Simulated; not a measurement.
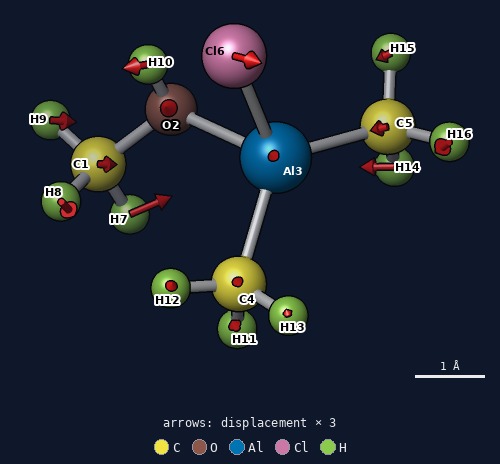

This is a relaxation of C$_{3}$H$_{10}$AlClO. The starting structure is drawn; red arrows show the displacements, 3 times their true length. The two geometries are superimposed by the best rigid fit.

The picture is a ball-and-stick view, seen from a free direction.

The start comes from PBE-D4/def2-SVP.

Computed with RKS PBE0-D4/def2-TZVP. (force threshold 0.005 eV/Å; at most 150 steps)

What happened in the run?

After 14 geometry steps the energy has fallen by 1.67 kcal/mol. The largest force component goes from 0.56 to 0.0026 eV/Å. The atom that moves furthest after the best rigid fit is H7 (0.23 Å). Largest moves by element: H 0.23 Å, Cl 0.18 Å, O 0.12 Å, C 0.11 Å, Al 0.06 Å. Near-neighbour distances that change, for instance: O2–Al3 2.025 → 1.986 Å, Al3–Cl6 2.210 → 2.174 Å, O2–H10 0.989 → 0.968 Å, C1–H7 1.105 → 1.088 Å. Among the angles between lasting bonds that change: Al3–O2–H10 96.8° → 104.3°, O2–Al3–Cl6 86.6° → 90.0°.

A run of the PBE0-D4/def2-TZVP relaxation behind this (16 atoms in its input) needed 1.7 min of wall time on 4 threads of Arm Neoverse V2. Command: `dft run in.yaml --threads 4 --pin off --events-out ev --progress --plain --max-ram 11315MiB`. The host was shared, so the time is rough. The program was a development build.
